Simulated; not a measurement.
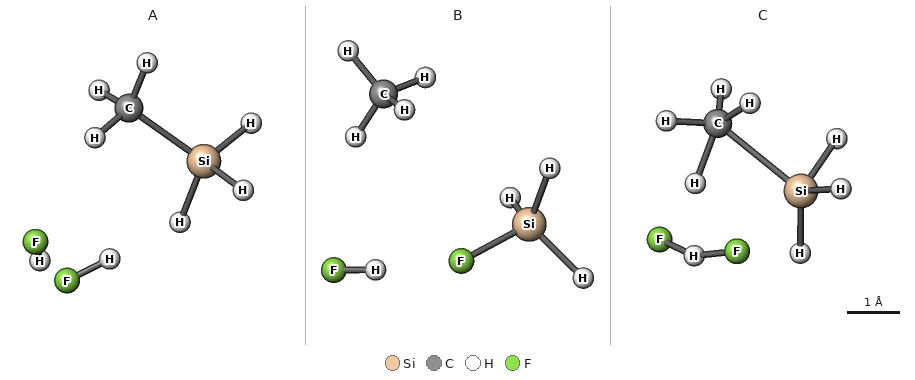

Three geometries of CH8F2Si: a saddle point and the two minima that it joins, in shuffled order. The picture is a ball-and-stick view, seen face on. Sticks join atoms that are closer than about 1.2 times the sum of their covalent radii (a little more with hydrogen).

Stationary points at PBE0-D4/def2-TZVP, single-point energies with CCSD(T)/CBS, wB97M-V, RPA@PBE, B2PLYP, PBE-D4, BLYP-D4 (def2-TZVPP where no basis is named). The energies are electronic, without zero-point or thermal terms, and both ends are the minima reached downhill from the saddle, with any fragments still in contact. CCSD(T)/CBS stands for a frozen-core estimate: MP2 correlation extrapolated from def2-TZVPP and def2-QZVPP, CCSD(T) minus MP2 from the smaller set.

Identify the saddle point and describe the reaction.

Answer. Frame C is the saddle point. Counted by bonded pieces, A holds CH₆Si + HF + HF and B holds CH₄ + HF + SiH₃F. From A over the saddle to B, bonds form: F–Si (4.09 → 2.07 → 1.62 Å), C–H (3.19 → 1.29 → 1.09 Å), F–H (1.72 → 1.17 → 0.93 Å). Bonds break: C–Si (1.86 → 2.08 → 3.80 Å), F–H (0.93 → 1.11 → 1.78 Å), F–H (0.94 → 1.29 → 2.63 Å). The saddle has one imaginary mode, 1138i cm⁻¹. With CCSD(T)/CBS the barrier is 45.0 kcal/mol from A and 74.2 kcal/mol from B, and B lies 29.3 kcal/mol below A.

```tsv
level	barrier from A (kcal/mol)	barrier from B (kcal/mol)	B less A (kcal/mol)
CCSD(T)/CBS	45.0	74.2	−29.3
wB97M-V	40.6	69.1	−28.4
RPA@PBE	44.2	74.4	−30.2
B2PLYP	44.2	74.1	−30.0
PBE-D4	34.2	58.3	−24.0
BLYP-D4	39.0	67.1	−28.1
```

Against CCSD(T)/CBS, RPA@PBE comes closest on the barrier from A (−0.8 kcal/mol) and PBE-D4 misses most (−10.8 kcal/mol).

Timing: 18 of the runs behind this (inputs of 12 atoms) took 1.5 s to 1.9 min of wall time each (median 4.5 s), on 4 threads (processor not recorded). For example: PBE-D4/def2-TZVPP (3 runs), 1.5 to 1.8 s each; BLYP-D4/def2-TZVPP (3 runs), 1.6 to 1.8 s each; wB97M-V/def2-TZVPP (3 runs), 7 to 7.5 s each; PBE0-D4/def2-TZVP vibrational analysis (3 runs), 1.8 to 1.9 min each. Each time covers all that its run computed. The program was a development build.
